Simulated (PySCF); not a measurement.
# NMR shielding calculation, with input and output: PH3O4

- system: PH3O4
- method: GIAO B3LYP/pcSseg-2 NMR shielding, non-relativistic, gas phase (PySCF 2.14.0)

The geometry comes from this level: PBE0-D3(BJ)/def2-SVP. Figures and captions count atoms from 1; the log counts them from 0 in places.

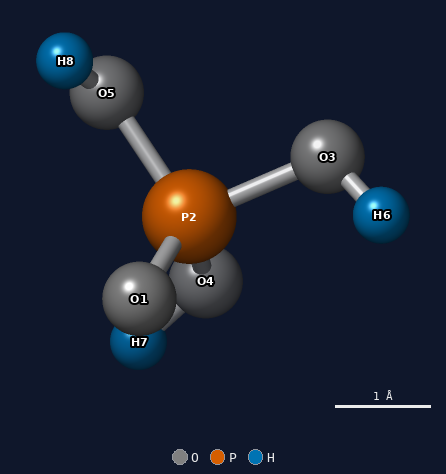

**Figure 1.** The structure as given in the input (ball-and-stick view, seen at a tilt; atoms are numbered from 1 in the order of the input).

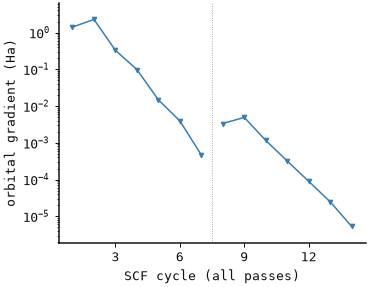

**Figure 2.** Convergence of the self-consistent field: orbital gradient against the SCF cycle. The dotted line marks the change from a coarse to the final integration grid. The first 7 cycles use a coarse grid, the final grid takes over at cycle 8, and the field converges after 14 cycles in all.

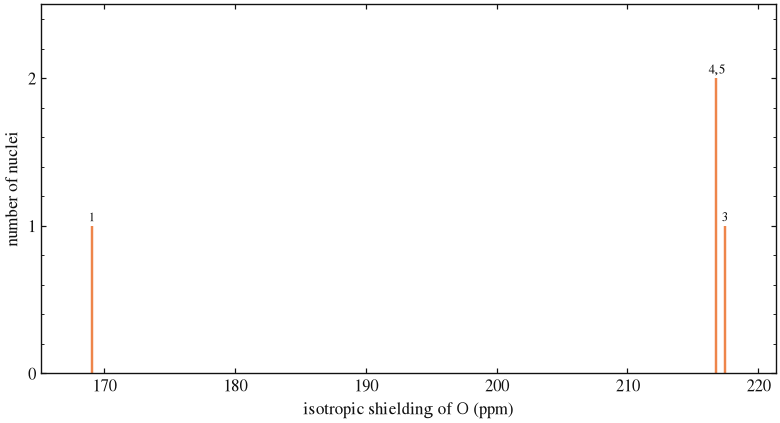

**Figure 3.** Isotropic shieldings of the oxygen nuclei in this fixed geometry, labelled by atom number; shielding grows to the right, so chemical shift grows to the left. The least shielded is O1 (169.0 ppm), the most shielded O3 (217.5 ppm).

The input that produced these results follows, with the program's output.

Input
```
{"job": {"kind": "nmr", "xc": "B3LYP", "basis": "pcSseg-2", "pop": false}, "charge": 0, "multiplicity": 1}
O     -1.128652     0.990227     0.631894
P     -0.108682     0.094166     0.052355
O     -0.630484    -0.990208    -1.007647
O      1.077580     0.801096    -0.764070
O      0.702003    -0.823622     1.089685
H     -1.357342    -0.633687    -1.533991
H      1.319366     1.643325    -0.358343
H      0.144341    -1.062457     1.840976
```

The first line tells a small driver script what to run in PySCF; the rest is the geometry in Å.

What the program printed
```
coarse grid: 7832 points
cycle   1  E = -644.0504160025  dE =  1.175e+00  |g| = 1.409e+00  |ddm| = 2.346e+00
cycle   2  E = -643.4549876233  dE =  5.954e-01  |g| = 2.281e+00  |ddm| = 2.013e+00
cycle   3  E = -644.3613883086  dE = -9.064e-01  |g| = 3.288e-01  |ddm| = 1.464e+00
cycle   4  E = -644.3795605397  dE = -1.817e-02  |g| = 9.860e-02  |ddm| = 2.123e-01
cycle   5  E = -644.3811186750  dE = -1.558e-03  |g| = 1.482e-02  |ddm| = 4.590e-02
cycle   6  E = -644.3811616444  dE = -4.297e-05  |g| = 3.943e-03  |ddm| = 1.261e-02
cycle   7  E = -644.3811643678  dE = -2.723e-06  |g| = 4.674e-04  |ddm| = 2.392e-03
final grid: 72880 points
cycle   8  E = -644.3685200687  dE = -5.189e-05  |g| = 3.353e-03  |ddm| = 1.564e-02
cycle   9  E = -644.3685174769  dE =  2.592e-06  |g| = 4.915e-03  |ddm| = 4.073e-03
cycle  10  E = -644.3685214808  dE = -4.004e-06  |g| = 1.163e-03  |ddm| = 2.990e-03
cycle  11  E = -644.3685217016  dE = -2.209e-07  |g| = 3.198e-04  |ddm| = 7.536e-04
cycle  12  E = -644.3685217186  dE = -1.692e-08  |g| = 8.961e-05  |ddm| = 1.859e-04
cycle  13  E = -644.3685217197  dE = -1.155e-09  |g| = 2.482e-05  |ddm| = 5.325e-05
cycle  14  E = -644.3685217198  dE = -1.082e-10  |g| = 5.306e-06  |ddm| = 1.487e-05
converged SCF energy = -644.3685217198

GIAO shielding tensors (ppm)
atom      isotropic    diamagn.    paramagn.     s11        s22        s33       span
  0 O      169.038     395.990    -226.952    139.518    140.828    226.767     87.249
  1 P      283.316     959.313    -675.997    211.300    212.650    425.998    214.698
  2 O      217.467     386.723    -169.256    173.665    184.413    294.322    120.656
  3 O      216.705     386.705    -170.000    172.973    183.960    293.181    120.208
  4 O      216.913     386.900    -169.987    172.893    182.671    295.173    122.280
  5 H       28.315      30.685      -2.371     21.850     23.531     39.563     17.713
  6 H       28.334      30.739      -2.405     21.873     23.558     39.572     17.700
  7 H       28.296      30.730      -2.434     21.838     23.535     39.515     17.678
```

Key numbers

| quantity | value |
| --- | --- |
| outcome | converged |
| total energy | −644.368522 hartree |
| HOMO | −8.68 eV |
| LUMO | −0.60 eV |
| dipole moment | 0.34 D |
| isotropic shielding, O | 169.0 to 217.5 ppm |
| isotropic shielding, P | 283.3 ppm |
| isotropic shielding, H | 28.3 ppm |
| hardware | 1 CPU thread, shared host |
| wall time | 23 s |
| peak memory | 1.3 GiB |
